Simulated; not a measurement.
# NiPt: a trial structure relaxed, part 2 of 3

Where does this trial cell of NiPt go when cell and atoms are let free?

DFT PBE, scalar-relativistic, plane waves, PAW. The steps go on from the part before.

### Step 3. A loose first relaxation

input.yaml

```yaml
crystal:
  lattice:
    - [2.67331234, 0.0, 0.0]
    - [-1.33665617, 2.3151564, 0.0]
    - [0.0, 0.0, 4.27314722]
  atoms:
    - { symbol: Ni, position: [0.0, 0.0, 0.5], spin: 2.0 }
    - { symbol: Pt, position: [0.0, 0.0, 0.0] }
basis:
  ecutwfc: 420
kpoints:
  mp_grid: { grid: [6, 6, 4] }
hamiltonian:
  xc: pbe
scf:
  occupations: { method: gaussian, width: 0.1 }
  lower_state_search: "off"
output:
  forces: true
  stress: true
  eigenvalues: true
  populations: true
magnetization:
  spin_polarized: true
relax:
  adjacent_minimum: "off"
  f_tol: 0.04
  max_steps: 70
  cell: { stress_tol: 0.4 }
```

On the command line:

```bash
$ dft run input.yaml --threads 1 --pin off --max-ram 2560MiB --backend cpu --events-out ev --progress --plain --runs-dir out
```

Output:

```text
Warning: RAYON_NUM_THREADS=1 ignored (pool sized by the plan → 1); use --threads N
Engine: dft, x86_64-unknown-linux-gnu
Pseudopotentials: kind: paw
Pseudopotential: Ni, paw, valence charge 18, recommended cutoff 420 eV (normal), Ni.paw
Pseudopotential: Pt, paw, valence charge 18, recommended cutoff 420 eV (normal), Pt.paw
Functional definition: PBE
  parameter kappa = 0.804
  parameter beta = 0.06672455060314922
  exchange = pbe_x(kappa = kappa, mu = beta*pi^2/3)
  correlation = pbe_c(beta = beta)
Crystal: 2 atoms, lattice volume = 26.447 Å³
Basis set: ecut = 420 eV, 537 PW (Γ), exchange–correlation on 36×36×60 points (8 copies of the dense FFT grid, shifted against one another)
Bands: 23, of which v1, the nominal top of the filled ones, is band 18 counted from 1 (17 counted from 0)
Symmetry: 24 space group operations
Space group: P6/mmm (ITA 191), of the structure as read, at distance tolerance 3.0e-5 Å
Magnetic group: BNS 191.233 (UNI 1463), of the structure as read, at distance tolerance 3.0e-5 Å
k-points: 21 of 144
Non-local potential: Ni, projectors of the file, l = 0: 3, l = 1: 2, l = 2: 3, l = 3: 1
Non-local potential: Pt, projectors of the file, l = 0: 3, l = 1: 2, l = 2: 2, l = 3: 1
PAW form: soft (Blöchl's): semilocal exchange-correlation on the pseudo side does not see the compensation charge
PAW one-centre angular grid: Ni, 590 points (default); XC on 64 Gauss nodes
PAW one-centre angular grid: Pt, 590 points (default); XC on 64 Gauss nodes
Initial density: superposition of atomic densities (chi_scale 0.1, normalization cell)
Starting moments: Σ|m| = 2 μB on 1 of 2 sites
Initial wavefunctions: pseudopotential atomic-orbital guess
Functional: x = pbe(κ = 0.804, μ = 0.2195149727645171), c = pbe(β = 0.06672455060314922)
SCF iter   1: F=—  HF=-18363.190150 eV  |F-HF|=—  |Δ(HF+E_count)|=         —  Δρ=2.95e-1 (↑8.03e-2 ↓2.95e-1)  dr2=2.89e1  dr2_m=5.95e0  M=0.256 μB ∫|m|=0.369 μB  β_m=0.30  ethr=3.10e-3  ⟨swp⟩=5.0  Hψ=3661  notcnv=0
preconditioner: auto → none  [metal: Δε(μ)=0.110 eV  Ē_g=10.855 eV  σ=0.100 eV  W_gap=0.49  n_scr=8 (ndim 8)  ℏωp=32.3 eV  f_vac=0.000  D(μ)=1.52/eV (n_scr^D=22)  sad-step TF]
SCF iter   2: F=—  HF=-18361.093086 eV  |F-HF|=—  |Δ(HF+E_count)|=    2.10e0  Δρ=1.30e-1 (↑1.30e-1 ↓3.64e-2)  dr2=2.78e0  dr2_m=8.78e-1  M=1.333 μB ∫|m|=1.436 μB  β_m=0.30  ethr=3.10e-3  ⟨swp⟩=3.2  Hψ=2395  notcnv=0  defer=30
SCF iter   3: F=—  HF=-18360.471798 eV  |F-HF|=—  |Δ(HF+E_count)|=   6.21e-1  Δρ=7.54e-2 (↑7.36e-2 ↓7.54e-2)  dr2=4.58e-2  dr2_m=1.30e0  M=1.329 μB ∫|m|=1.377 μB  β_m=0.30  ethr=3.10e-3  ⟨swp⟩=2.6  Hψ=2174  notcnv=0  defer=25
SCF iter   4: F=—  HF=-18360.551443 eV  |F-HF|=—  |Δ(HF+E_count)|=   7.96e-2  Δρ=6.59e-2 (↑5.30e-2 ↓6.59e-2)  dr2=6.82e-2  dr2_m=8.37e-1  M=1.277 μB ∫|m|=1.322 μB  β_m=0.30  ethr=1.27e-4  ⟨swp⟩=2.0  Hψ=1358  notcnv=0  defer=25
Mixer restart at iter 4: flushing history
spin-set hold released at iteration 4 (the charge has settled, or the pull on large starting moments outlasts its swing): the magnetisation degrees of freedom join the quasi-Newton model from the next iteration; the mixer history was flushed
SCF iter   5: F=—  HF=-18360.605906 eV  |F-HF|=—  |Δ(HF+E_count)|=   5.45e-2  Δρ=4.62e-2 (↑4.62e-2 ↓2.63e-2)  dr2=1.02e-1  dr2_m=3.09e-1  M=1.330 μB ∫|m|=1.370 μB  β_m=0.48  ethr=1.27e-4  ⟨swp⟩=2.1  Hψ=1402  notcnv=0  defer=25
SCF iter   6: F=—  HF=-18361.166644 eV  |F-HF|=—  |Δ(HF+E_count)|=   5.61e-1  Δρ=1.58e-1 (↑2.08e-2 ↓1.58e-1)  dr2=7.47e0  dr2_m=1.38e0  M=0.860 μB ∫|m|=0.919 μB  β_m=0.14  ethr=1.27e-4  ⟨swp⟩=2.7  Hψ=2297  notcnv=0  defer=25  recentre
SCF iter   7: F=—  HF=-18360.645672 eV  |F-HF|=—  |Δ(HF+E_count)|=   5.21e-1  Δρ=2.94e-2 (↑2.94e-2 ↓1.41e-2)  dr2=7.67e-2  dr2_m=1.10e-1  M=1.259 μB ∫|m|=1.296 μB  β_m=0.24  ethr=1.27e-4  ⟨swp⟩=2.8  Hψ=2278  notcnv=0  defer=23
SCF iter   8: F=—  HF=-18360.677819 eV  |F-HF|=—  |Δ(HF+E_count)|=   3.21e-2  Δρ=1.34e-2 (↑1.23e-2 ↓1.34e-2)  dr2=7.25e-3  dr2_m=3.78e-2  M=0.940 μB ∫|m|=0.996 μB  β_m=0.51  ethr=1.27e-4  ⟨swp⟩=1.7  Hψ=1489  notcnv=0  defer=25
SCF iter   9: F=—  HF=-18360.675901 eV  |F-HF|=—  |Δ(HF+E_count)|=   1.92e-3  Δρ=1.39e-2 (↑1.39e-2 ↓1.28e-2)  dr2=4.88e-3  dr2_m=4.12e-2  M=0.956 μB ∫|m|=1.007 μB  β_m=0.75  ethr=2.01e-5  ⟨swp⟩=2.0  Hψ=1231  notcnv=0  defer=25
SCF iter  10: F=—  HF=-18360.676475 eV  |F-HF|=—  |Δ(HF+E_count)|=   5.74e-4  Δρ=1.64e-2 (↑1.22e-2 ↓1.64e-2)  dr2=1.05e-2  dr2_m=4.75e-2  M=0.954 μB ∫|m|=1.004 μB  β_m=0.71  ethr=1.35e-5  ⟨swp⟩=2.1  Hψ=1340  notcnv=0  defer=26
SCF iter  11: F=—  HF=-18360.676095 eV  |F-HF|=—  |Δ(HF+E_count)|=   3.80e-4  Δρ=1.59e-2 (↑1.27e-2 ↓1.59e-2)  dr2=6.49e-3  dr2_m=4.74e-2  M=0.948 μB ∫|m|=0.996 μB  β_m=0.53  ethr=1.35e-5  ⟨swp⟩=1.2  Hψ=1003  notcnv=0  defer=26
SCF iter  12: F=—  HF=-18360.676366 eV  |F-HF|=—  |Δ(HF+E_count)|=   2.71e-4  Δρ=1.44e-2 (↑1.28e-2 ↓1.44e-2)  dr2=7.58e-3  dr2_m=4.28e-2  M=0.958 μB ∫|m|=1.002 μB  β_m=0.05  ethr=1.35e-5  ⟨swp⟩=1.0  Hψ=939  notcnv=0  defer=26
SCF iter  13: F=—  HF=-18360.677898 eV  |F-HF|=—  |Δ(HF+E_count)|=   1.53e-3  Δρ=1.76e-2 (↑1.23e-2 ↓1.76e-2)  dr2=1.02e-2  dr2_m=5.04e-2  M=0.924 μB ∫|m|=0.974 μB  β_m=0.03  ethr=1.35e-5  ⟨swp⟩=1.0  Hψ=939  notcnv=0  defer=26
SCF iter  14: F=—  HF=-18360.677113 eV  |F-HF|=—  |Δ(HF+E_count)|=   7.84e-4  Δρ=1.47e-2 (↑1.10e-2 ↓1.47e-2)  dr2=5.95e-3  dr2_m=3.86e-2  M=0.922 μB ∫|m|=0.977 μB  β_m=0.02  ethr=1.35e-5  ⟨swp⟩=2.3  Hψ=1444  notcnv=0  defer=25
SCF iter  15: F=—  HF=-18360.679948 eV  |F-HF|=—  |Δ(HF+E_count)|=   2.83e-3  Δρ=9.24e-3 (↑9.24e-3 ↓7.39e-3)  dr2=6.55e-3  dr2_m=1.57e-2  M=0.907 μB ∫|m|=0.963 μB  β_m=0.55  ethr=1.35e-5  ⟨swp⟩=1.9  Hψ=1186  notcnv=0  defer=25
SCF iter  16: F=—  HF=-18360.688205 eV  |F-HF|=—  |Δ(HF+E_count)|=   8.26e-3  Δρ=1.58e-2 (↑6.95e-3 ↓1.58e-2)  dr2=5.79e-2  dr2_m=1.98e-2  M=0.758 μB ∫|m|=0.814 μB  β_m=0.76  ethr=1.35e-5  ⟨swp⟩=2.3  Hψ=1819  notcnv=0  defer=25  recentre
SCF iter  17: F=—  HF=-18360.690331 eV  |F-HF|=—  |Δ(HF+E_count)|=   2.13e-3  Δρ=5.91e-3 (↑5.91e-3 ↓4.98e-3)  dr2=1.81e-2  dr2_m=1.70e-3  M=0.736 μB ∫|m|=0.769 μB  β_m=0.77  ethr=1.35e-5  ⟨swp⟩=2.2  Hψ=1921  notcnv=0  defer=23
SCF iter  18: F=—  HF=-18360.691853 eV  |F-HF|=—  |Δ(HF+E_count)|=   1.52e-3  Δρ=2.51e-3 (↑2.51e-3 ↓2.41e-3)  dr2=4.95e-4  dr2_m=1.40e-3  M=0.598 μB ∫|m|=0.630 μB  β_m=0.89  ethr=1.35e-5  ⟨swp⟩=1.6  Hψ=1405  notcnv=0  defer=24
SCF iter  19: F=—  HF=-18360.694681 eV  |F-HF|=—  |Δ(HF+E_count)|=   2.83e-3  Δρ=4.98e-3 (↑4.98e-3 ↓9.30e-4)  dr2=3.03e-3  dr2_m=1.99e-3  M=0.415 μB ∫|m|=0.440 μB  β_m=0.26  ethr=1.37e-6  ⟨swp⟩=2.1  Hψ=1724  notcnv=0  defer=24  recentre
SCF iter  20: F=—  HF=-18360.693320 eV  |F-HF|=—  |Δ(HF+E_count)|=   1.36e-3  Δρ=2.97e-3 (↑2.97e-3 ↓2.10e-3)  dr2=2.02e-3  dr2_m=1.08e-3  M=0.509 μB ∫|m|=0.538 μB  β_m=0.97  ethr=1.37e-6  ⟨swp⟩=2.3  Hψ=1768  notcnv=0  defer=25
SCF iter  21: F=—  HF=-18360.696870 eV  |F-HF|=—  |Δ(HF+E_count)|=   3.55e-3  Δρ=4.48e-3 (↑4.48e-3 ↓1.02e-3)  dr2=6.29e-3  dr2_m=1.33e-3  M=0.267 μB ∫|m|=0.282 μB  β_m=0.47  ethr=1.37e-6  ⟨swp⟩=2.2  Hψ=1788  notcnv=0  defer=25  recentre
SCF iter  22: F=—  HF=-18360.695707 eV  |F-HF|=—  |Δ(HF+E_count)|=   1.16e-3  Δρ=3.58e-3 (↑3.58e-3 ↓2.14e-3)  dr2=6.78e-4  dr2_m=1.90e-3  M=0.315 μB ∫|m|=0.333 μB  β_m=0.97  ethr=1.37e-6  ⟨swp⟩=2.0  Hψ=1637  notcnv=0  defer=24
SCF iter  23: F=—  HF=-18360.697276 eV  |F-HF|=—  |Δ(HF+E_count)|=   1.57e-3  Δρ=2.75e-3 (↑2.75e-3 ↓2.72e-3)  dr2=3.26e-3  dr2_m=4.87e-4  M=0.174 μB ∫|m|=0.181 μB  β_m=0.96  ethr=1.37e-6  ⟨swp⟩=2.1  Hψ=1784  notcnv=0  defer=24
SCF iter  24: F=—  HF=-18360.695095 eV  |F-HF|=—  |Δ(HF+E_count)|=   2.18e-3  Δρ=3.51e-3 (↑1.87e-3 ↓3.51e-3)  dr2=8.07e-4  dr2_m=1.71e-3  M=0.352 μB ∫|m|=0.371 μB  β_m=0.57  ethr=1.37e-6  ⟨swp⟩=2.3  Hψ=1867  notcnv=0  defer=22
SCF iter  25: F=—  HF=-18360.696866 eV  |F-HF|=—  |Δ(HF+E_count)|=   1.77e-3  Δρ=1.77e-3 (↑1.36e-3 ↓1.77e-3)  dr2=2.62e-5  dr2_m=5.83e-4  M=0.221 μB ∫|m|=0.232 μB  β_m=0.31  ethr=1.37e-6  ⟨swp⟩=2.0  Hψ=1816  notcnv=0  defer=22
SCF iter  26: F=—  HF=-18360.696739 eV  |F-HF|=—  |Δ(HF+E_count)|=   1.27e-4  Δρ=2.61e-3 (↑1.96e-3 ↓2.61e-3)  dr2=1.73e-4  dr2_m=1.19e-3  M=0.125 μB ∫|m|=0.128 μB  β_m=0.66  ethr=7.27e-8  ⟨swp⟩=3.0  Hψ=2043  notcnv=0  defer=22
SCF iter  27: F=—  HF=-18360.697144 eV  |F-HF|=—  |Δ(HF+E_count)|=   4.05e-4  Δρ=4.98e-4 (↑4.98e-4 ↓2.83e-4)  dr2=1.34e-5  dr2_m=3.29e-5  M=0.169 μB ∫|m|=0.175 μB  β_m=0.57  ethr=7.27e-8  ⟨swp⟩=2.6  Hψ=1790  notcnv=0  defer=22
SCF iter  28: F=—  HF=-18360.697131 eV  |F-HF|=—  |Δ(HF+E_count)|=   1.33e-5  Δρ=6.00e-5 (↑3.75e-5 ↓6.00e-5)  dr2=6.09e-7  dr2_m=3.84e-7  M=0.176 μB ∫|m|=0.184 μB  β_m=0.73  ethr=3.71e-8  ⟨swp⟩=2.0  Hψ=1506  notcnv=0  defer=22
iter 29 did not close the SCF: its close was put off for a magnetic moment that had not settled (scf_convergence_deferred on its scf_iter line)
SCF iter  29: F=-18360.697131 eV  HF=-18360.697131 eV  |F-HF|=3.07e-8  |Δ(HF+E_count)|=   4.02e-7  Δρ=2.28e-5 (↑1.39e-5 ↓2.28e-5)  dr2=7.14e-8  dr2_m=5.06e-8  M=0.177 μB ∫|m|=0.185 μB  β_m=0.76  ethr=2.78e-10  ⟨swp⟩=5.5  Hψ=4444  notcnv=0
SCF iter  30: F=—  HF=-18360.697131 eV  |F-HF|=—  |Δ(HF+E_count)|=   6.69e-8  Δρ=4.00e-5 (↑3.46e-5 ↓4.00e-5)  dr2=1.32e-8  dr2_m=3.26e-7  M=0.176 μB ∫|m|=0.183 μB  β_m=0.88  ethr=1.98e-10  ⟨swp⟩=2.5  Hψ=3623  notcnv=0  recentre
iter 31 did not close the SCF: its close was put off for a magnetic moment that had not settled (scf_convergence_deferred on its scf_iter line)
SCF iter  31: F=-18360.697131 eV  HF=-18360.697131 eV  |F-HF|=1.96e-8  |Δ(HF+E_count)|=   1.13e-7  Δρ=1.15e-5 (↑8.25e-6 ↓1.15e-5)  dr2=3.09e-8  dr2_m=1.46e-8  M=0.177 μB ∫|m|=0.184 μB  β_m=0.61  ethr=3.66e-11  ⟨swp⟩=4.6  Hψ=3555  notcnv=0
iter 32 did not close the SCF: its close was put off for a magnetic moment that had not settled (scf_convergence_deferred on its scf_iter line)
SCF iter  32: F=-18360.697131 eV  HF=-18360.697131 eV  |F-HF|=4.26e-10  |Δ(HF+E_count)|=  9.50e-10  Δρ=7.31e-6 (↑5.29e-6 ↓7.31e-6)  dr2=3.72e-9  dr2_m=7.75e-9  M=0.177 μB ∫|m|=0.184 μB  β_m=0.81  ethr=3.66e-11  ⟨swp⟩=2.0  Hψ=2922  notcnv=0
iter 33 did not close the SCF: its close was put off for a magnetic moment that had not settled (scf_convergence_deferred on its scf_iter line)
SCF iter  33: F=-18360.697131 eV  HF=-18360.697131 eV  |F-HF|=1.89e-10  |Δ(HF+E_count)|=   3.31e-9  Δρ=2.10e-6 (↑2.10e-6 ↓1.12e-6)  dr2=3.88e-10  dr2_m=5.75e-10  M=0.177 μB ∫|m|=0.184 μB  β_m=0.90  ethr=1.03e-11  ⟨swp⟩=2.0  Hψ=2925  notcnv=0
SCF iter  34: F=-18360.697131 eV  HF=-18360.697131 eV  |F-HF|=1.46e-11  |Δ(HF+E_count)|=  4.40e-10  Δρ=3.21e-7 (↑3.21e-7 ↓2.64e-7)  dr2=2.49e-11  dr2_m=1.00e-11  M=0.177 μB ∫|m|=0.184 μB  ethr=1.08e-12  ⟨swp⟩=1.5  Hψ=2636  notcnv=0
SCF 1 converged in 34 iterations: F = -18360.697131 eV  dr2 = 2.49e-11
relax step   1: F+E_penalty+E_count = -18360.69713115 eV  Δ(F+E_penalty+E_count) = +0.000e0 eV  max|allowed force component| = 7.123e-29 eV/Å  Δτ_max = 0.0000 Å  P = +42.040 GPa  Ω = 26.447 Å³  (34 SCF iters, dr2 threshold 1.00e-7 eV, accepted)
[... from here on, the SCF cycles and remarks between the steps are left out ...]
relax step   2: F+E_penalty+E_count = -18361.42954219 eV  Δ(F+E_penalty+E_count) = -7.324e-1 eV  max|allowed force component| = 1.384e-29 eV/Å  Δτ_max = 0.0000 Å  P = +21.001 GPa  Ω = 27.864 Å³  energy of the carried Pulay correction = -8.841e-4 eV  (16 SCF iters, dr2 threshold 2.00e-7 eV, accepted)
relax step   3: F+E_penalty+E_count = -18361.81290160 eV  Δ(F+E_penalty+E_count) = -3.834e-1 eV  max|allowed force component| = 1.767e-30 eV/Å  Δτ_max = 0.0000 Å  P = +9.883 GPa  Ω = 28.701 Å³  energy of the carried Pulay correction = -1.427e-3 eV  (10 SCF iters, dr2 threshold 2.00e-7 eV, accepted)
relax step   4: F+E_penalty+E_count = -18361.94716409 eV  Δ(F+E_penalty+E_count) = -1.343e-1 eV  max|allowed force component| = 4.066e-30 eV/Å  Δτ_max = 0.0000 Å  P = +0.163 GPa  Ω = 29.881 Å³  energy of the carried Pulay correction = -2.135e-3 eV  (12 SCF iters, dr2 threshold 2.00e-7 eV, accepted)
relax step   5: F+E_penalty+E_count = -18361.95311869 eV  Δ(F+E_penalty+E_count) = -5.955e-3 eV  max|allowed force component| = 8.793e-31 eV/Å  Δτ_max = 0.0000 Å  P = -0.125 GPa  Ω = 29.922 Å³  energy of the carried Pulay correction = -2.179e-3 eV  (10 SCF iters, dr2 threshold 2.00e-7 eV, accepted)
relax step   6: F+E_penalty+E_count = -18361.96880717 eV  Δ(F+E_penalty+E_count) = -1.569e-2 eV  max|allowed force component| = 9.327e-31 eV/Å  Δτ_max = 0.0000 Å  P = +0.888 GPa  Ω = 29.922 Å³  stress off target by 2.73e0 GPa  SCF on the basis re-selected at this cell (its energy is not comparable with the rows above)  (9 SCF iters)
relax step   7: F+E_penalty+E_count = -18361.97074306 eV  Δ(F+E_penalty+E_count) = -1.936e-3 eV  max|allowed force component| = 5.078e-30 eV/Å  Δτ_max = 0.0000 Å  P = +0.134 GPa  Ω = 30.081 Å³  energy of the carried Pulay correction = -6.357e-5 eV  (10 SCF iters, dr2 threshold 2.00e-7 eV, accepted)
relax step   8: F+E_penalty+E_count = -18361.97081353 eV  Δ(F+E_penalty+E_count) = -7.047e-5 eV  max|allowed force component| = 5.703e-30 eV/Å  Δτ_max = 0.0000 Å  P = +0.015 GPa  Ω = 30.110 Å³  energy of the carried Pulay correction = -7.568e-5 eV  (8 SCF iters, dr2 threshold 2.00e-7 eV, accepted)
relax step   9: F+E_penalty+E_count = -18361.97086888 eV  Δ(F+E_penalty+E_count) = -5.534e-5 eV  max|allowed force component| = 5.744e-30 eV/Å  Δτ_max = 0.0000 Å  P = +0.008 GPa  Ω = 30.110 Å³  stress off target by 5.78e-2 GPa  SCF on the basis re-selected at this cell (its energy is not comparable with the rows above)  (7 SCF iters)
basis re-selected at this cell: Δ(F+E_penalty+E_count) = -5.534e-5 eV, ΔP = -0.007 GPa vs the last step (what re-selecting the basis moved, of the pressure what is left beyond the Pulay correction that the steps carried, after the strain that the cell walked since its last selection, with what the two solves' SCF thresholds leave and, on support functions, any second-order correction that the steps lacked; it is no measure of the basis error at this ecutwfc). This SCF's stress stands 5.78e-2 GPa from its target on what of the cell is left free (relax.cell.stress_tol is 4.00e-1 GPa) and its largest allowed force component is 5.74e-30 eV/Å (relax.f_tol is 4.00e-2 eV/Å): within both
SCF converged after 7 iterations
Magnetization: 1.1485 μB (18.5743 up, 17.4257 down)
Absolute magnetization: 1.1939 μB (∫|ρ↑−ρ↓|, with the PAW one-centre terms)
Spin contamination: 0.0120 ħ² per cell (⟨S²⟩ above its minimum at these occupations)
Per-site moments (μB) at R_I (Å): [(0.7967662080888198, 1.03008293496182), (0.3358772717413597, 1.03008293496182)]
Free energy (F): -18361.970869 eV
Harris-Foulkes:  -18361.970869 eV  (|F-HF|=7.28e-12)
Internal energy: -18361.950999 eV  (E = F + TS)
E sigma→0 (E₀):  -18361.960934 eV
Entropy (-TS):   -0.019870 eV (-9.935 meV/atom)
Fermi energy:    17.437706 eV
--- Per-component energies (eV) ---
  E_band       = -518.315409
  E_kinetic    = 918.888684
  E_local      = -5521.373363  (includes V_loc(G=0)·N_el)
  E_nonlocal   = 840.054620
  E_hartree    = 2237.892172
  E_xc         = -345.003190
  E_vxc        = -410.005678  (∫ρ·V_xc dr)
  E_paw        = -11087.903238  (= ΣΔE_a)
  E_vpaw       = -821.664829  (= ΣTr[D̂ρ^β])
  E_aug_tail   = 0.000685  (compensation charges beyond the density's cutoff)
  E_ewald      = -5404.507369
  E_smearing   = -0.019870  (= −TS)
  E_closure    = -0.000000  (closes the sum)
  Σ components = -18361.970869   (vs F -18361.970869, Δ=0.00e0)
--- Forces (eV/Å), atoms counted from 1 ---
  atom   1  Ni     0.00000000    -0.00000000     0.00000000
  atom   2  Pt     0.00000000     0.00000000     0.00000000
  max |Σ_I F_I| component: 1.88e-29 eV/Å
--- Stress (GPa, compression-positive) ---
       -0.016535       0.000000      -0.000000
       -0.000000      -0.016535      -0.000000
       -0.000000      -0.000000       0.057821
  P = ⅓ Tr σ = 0.0083 GPa (0.083 kbar)
--- Band table (eV; the first three rows and the last of 42) ---
  k-point 0 ↑: bands = ["-85.8535", "-80.8447", "-46.2709", "-46.1870", "-46.1870", "-34.9980", "-34.8387", "-34.8387", "8.6734", "11.2881", "13.8908", "14.1155", "14.1155", "15.6838", "15.6838", "15.9632", "15.9632", "16.5201", "17.3906", "17.3906", "21.0321", "33.2155", "34.0230"]
  k-point 1 ↑: bands = ["-85.8535", "-80.8447", "-46.2703", "-46.1870", "-46.1870", "-34.9996", "-34.8387", "-34.8387", "8.9356", "11.4150", "13.5480", "14.1230", "14.1230", "15.5014", "15.6738", "15.6738", "16.1298", "16.1298", "17.1855", "17.1855", "22.9699", "31.0575", "34.1150"]
  k-point 2 ↑: bands = ["-85.8535", "-80.8447", "-46.2697", "-46.1870", "-46.1870", "-35.0012", "-34.8388", "-34.8388", "9.2466", "11.6340", "12.9761", "14.1306", "14.1306", "14.8755", "15.6637", "15.6637", "16.4142", "16.4142", "16.8630", "16.8630", "25.7444", "28.0096", "34.2155"]
  k-point 20 ↓: bands = ["-84.8913", "-80.5973", "-45.3529", "-45.3082", "-45.3082", "-35.0271", "-35.0271", "-34.6720", "13.8015", "13.8015", "13.9524", "13.9524", "15.3128", "16.3289", "16.3289", "16.4159", "16.4159", "16.5514", "23.4350", "23.4460", "24.1786", "24.1786", "26.4261"]
--- Relaxed structure (7 steps of the walk, 7 accepted, 2 SCFs on fresh bases) ---
  F+E_penalty+E_count = -18361.97086888 eV   max|allowed force component| = 5.744e-30 eV/Å   (the final SCF, on the basis selected at the relaxed cell)
  cell:  # Å, volume = 30.1102 Å³
    - [2.6384705949362055, 9.216434739147682e-34, -2.3041086847869204e-34]
    - [-1.3192352974681028, 2.284982562352995, -6.704898733148224e-34]
    - [0.0, -1.450179227715113e-33, 4.994341502845187]
  atoms:
    - { symbol: Ni, position: [4.5242570858720736e-35, 5.077386353455982e-39, 0.5] }
    - { symbol: Pt, position: [-4.5242570858720757e-35, -5.0773863534867415e-39, 1.4671395300968668e-37] }
--- Löwdin populations: 2 sites ---
  site symbol       q [e]    m [muB]
     0     Ni     17.6954     0.7920
     1     Pt     17.9821     0.3726
  spilling = 0.008958 (of n_electrons = 36.000000)
```

Run time: 25 s. Hardware: 1 thread of Intel Xeon Platinum 8259CL at 2.50GHz (Skylake/Cascade Lake), shared host; peak memory 0.37 GiB.

Relaxation path:

```csv
step,energy from step 1 (eV/cell),largest force component (eV/Å),pressure (GPa),volume (Å³)
1,0.0000,0.0000,42.04,26.45
2,-0.7324,0.0000,21.00,27.86
3,-1.1158,0.0000,9.88,28.70
4,-1.2500,0.0000,0.16,29.88
5,-1.2560,0.0000,-0.12,29.92
6,-1.2717,0.0000,0.89,29.92
7,-1.2736,0.0000,0.13,30.08
8,-1.2737,0.0000,0.02,30.11
9,-1.2737,0.0000,0.01,30.11
```

Step 1 is the start. Steps 6, 9 each repeat the geometry before them on a plane-wave basis chosen anew, so the energy can jump there without any move.

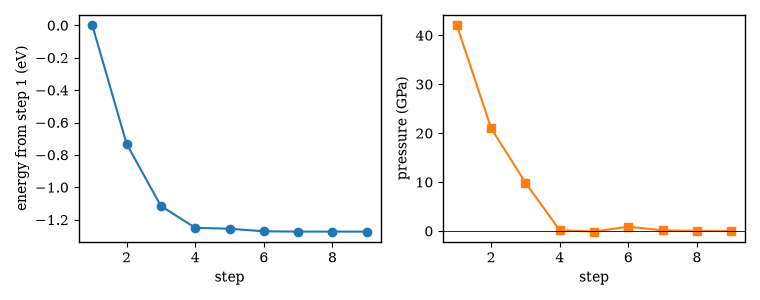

Energy and pressure along the relaxation.

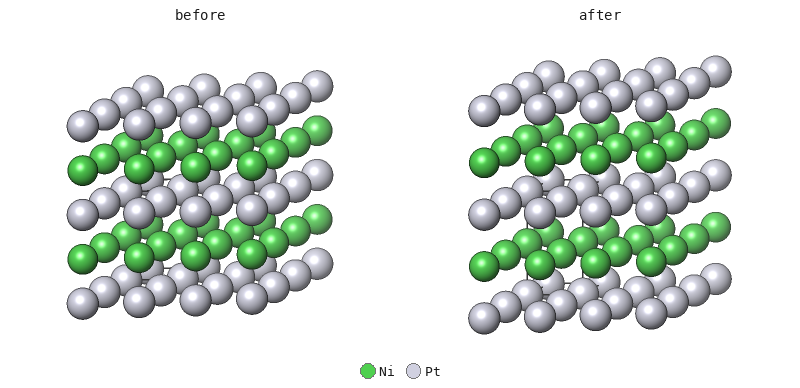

The structure before (left) and after (right) the relaxation, drawn at the same scale.

|  | before | after | change |
| --- | --- | --- | --- |
| a (Å) | 2.673 | 2.638 | -1.3 % |
| b (Å) | 2.673 | 2.638 | -1.3 % |
| c (Å) | 4.273 | 4.994 | +16.9 % |
| volume (Å³/atom) | 13.22 | 15.06 | +13.9 % |
| shortest distance (Å) | 2.137 | 2.497 | +16.9 % |
| space group (0.01 Å) | P6/mmm | P6/mmm | same |

The run keeps the 24 symmetry operations of the start, so it could not have lowered the symmetry.

By site:

```
atom  moment in the atom's sphere (μB)  Löwdin electrons
 Ni1                              0.80             17.70
 Pt2                              0.34             17.98
```

The Löwdin counts miss 0.32 of the 36 electrons, which the atomic orbitals do not span, so they are no charges.

[end of part 2 of 3]
